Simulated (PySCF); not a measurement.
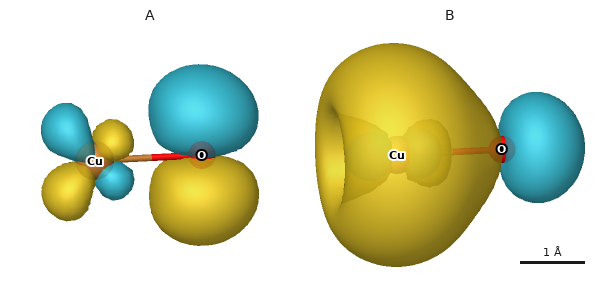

*CuO (charge −1). Two frontier orbitals, each drawn at the value that holds 80 % of its norm (yellow and cyan are the two phases), in no order; of a degenerate pair one member is drawn.*

Theory: PySCF 2.14.0, PBE0/def2-TZVPPD, non-relativistic Hamiltonian with scalar-relativistic core potentials where named, at a bond length of 1.694 Å.

> Name the orbitals and rank them from lowest to highest energy.

Orbital B: σ, occupied, −0.52 eV; mainly on Cu (75 %).
Orbital A: π, occupied, −0.04 eV; mainly on O (80 %).
